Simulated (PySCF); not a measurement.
# RbCl (SMILES [Cl][Rb]): CCSDT(Q)/STO-3G

Aim: the energy change on altering one bond length of RbCl at CCSDT(Q)/STO-3G, from 2 runs. Input form: a Python script.

The results are computed with PySCF 2.14.0.

9 further runs of the same task are left out: 9 set aside as unsound or not needed.

**1. The structure to begin with**

RbCl: 2 atoms, total charge 0, spin state singlet. As SMILES, `[Cl][Rb]`. Geometry: a GFN2-xTB relaxation, a rough one for these elements and not checked as a minimum.

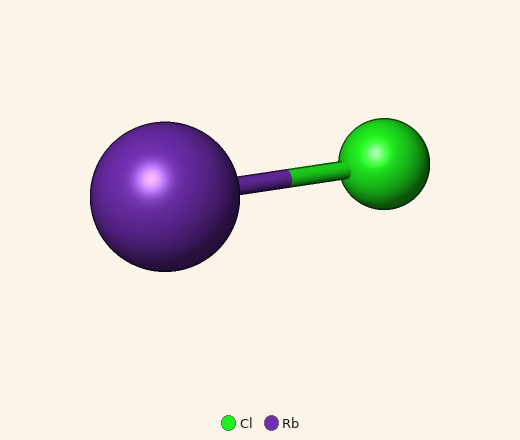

The structure, seen from a chosen angle (chlorine green, rubidium purple).

**2. A single-point energy at CCSDT(Q)/STO-3G**

Contents of job.py:

```python
from pyscf import gto, cc

mol = gto.Mole()
mol.atom = 'Cl 0.000000 0.000000 0.000000; Rb 0.000000 0.000000 2.714820'
mol.max_memory = 1860
mol.verbose = 3
mol.basis = 'sto-3g'
mol.build()

mf = mol.RHF()
mf.conv_tol = 1e-10
mf.kernel()
if not mf.converged:
    mf = mf.newton().run(mf.mo_coeff, mf.mo_occ)

mycc = cc.CCSDT(mf, frozen=19)
mycc.kernel()
e_bracket, e_q = mycc.ccsdt_q()
e_final = mycc.e_tot + e_q
print(f'total energy: {e_final:.8f} hartree')
```

The run is started by

```
$ OMP_NUM_THREADS=1 python job.py
```

The log of the run:

```text
converged SCF energy = -3362.33799344275
_make_eris_incore_RCCSDT

WARN: A large `blksize` is being used, which may cause large memory consumption
      for storing contraction intermediates. If memory is sufficient, consider using
      `pyscf.cc.rccsdt_highm.RCCSDT` instead.

RCCSDT converged
E(RCCSDT) = -3362.36003369782   E_corr = -0.02204025506676337
E_corr(same-spin) = -0.00459418583312126
E_corr(oppo-spin) = -0.0174460692336421
_make_eris_incore_RCCSDT
total energy: -3362.36001838 hartree
```

Run time: 2.1 s. Hardware: 1 thread of Arm Neoverse V1, shared host; peak memory 0.12 GiB.

**3. The distorted shape, same level**

Contents of input.py:

```python
from pyscf import gto, scf, cc

mol = gto.M(
    atom=[
    ('Cl', (0.000000, 0.000000, -1.357380)),
    ('Rb', (0.000000, 0.000000, 2.714820)),
],
    spin=0,
    verbose=3,
    basis='sto-3g',
    max_memory=1860,
)

hf = scf.RHF(mol)
hf.conv_tol = 1e-10
hf.kernel()
if not hf.converged:
    hf = hf.newton().run(hf.mo_coeff, hf.mo_occ)

mycc = cc.CCSDT(hf, frozen=19)
mycc.kernel()
e_bracket, e_q = mycc.ccsdt_q()
e_final = mycc.e_tot + e_q
print('Final energy', e_final)
```

The run is started by

```
$ OMP_NUM_THREADS=1 python input.py
```

The log of the run:

```text
converged SCF energy = -3362.26431402847
_make_eris_incore_RCCSDT

WARN: A large `blksize` is being used, which may cause large memory consumption
      for storing contraction intermediates. If memory is sufficient, consider using
      `pyscf.cc.rccsdt_highm.RCCSDT` instead.

RCCSDT converged
E(RCCSDT) = -3362.283631551594   E_corr = -0.01931752312120183
E_corr(same-spin) = -0.00405852958208633
E_corr(oppo-spin) = -0.0152589935391155
_make_eris_incore_RCCSDT
Final energy -3362.2836121601267
```

It took 2.1 s on 1 thread of Arm Neoverse V1, shared host; peak memory 0.1 GiB.

**4. Results**

Level: CCSDT(Q)/STO-3G, 19 core orbitals frozen.

| quantity | value |
| --- | --- |
| first shape: total energy | -3362.36002 Eh |
| first shape: dipole moment (Hartree–Fock density) | 11.07 D |
| first shape: HOMO energy (Hartree–Fock orbitals) | -4.97 eV |
| first shape: LUMO energy (Hartree–Fock orbitals) | 7.16 eV |
| first shape: HOMO–LUMO gap (Hartree–Fock orbitals) | 12.12 eV |
| first shape: correlation energy (19 core orbitals frozen) | -22.0 mEh |
| first shape: T1 diagnostic | 0.005 |
| distorted shape: total energy | -3362.28361 Eh |
| distorted shape: dipole moment (Hartree–Fock density) | 18.89 D |
| distorted shape: HOMO energy (Hartree–Fock orbitals) | -2.21 eV |
| distorted shape: LUMO energy (Hartree–Fock orbitals) | 4.96 eV |
| distorted shape: HOMO–LUMO gap (Hartree–Fock orbitals) | 7.17 eV |
| distorted shape: correlation energy (19 core orbitals frozen) | -19.3 mEh |
| distorted shape: T1 diagnostic | 0.004 |
| energy change with the Cl1–Rb2 bond stretched from 2.715 to 4.072 Å | 2.079 eV |

**Reading.** With the Cl1–Rb2 bond stretched from 2.715 to 4.072 Å the energy rises by 2.08 eV (48 kcal/mol). The first shape isn't relaxed at this level, so the change isn't measured from a minimum. The minimal basis adds a large error of its own. Relativity is left out (first shape) although the molecule holds a heavy atom. Relativity is left out (distorted shape) although the molecule holds a heavy atom.
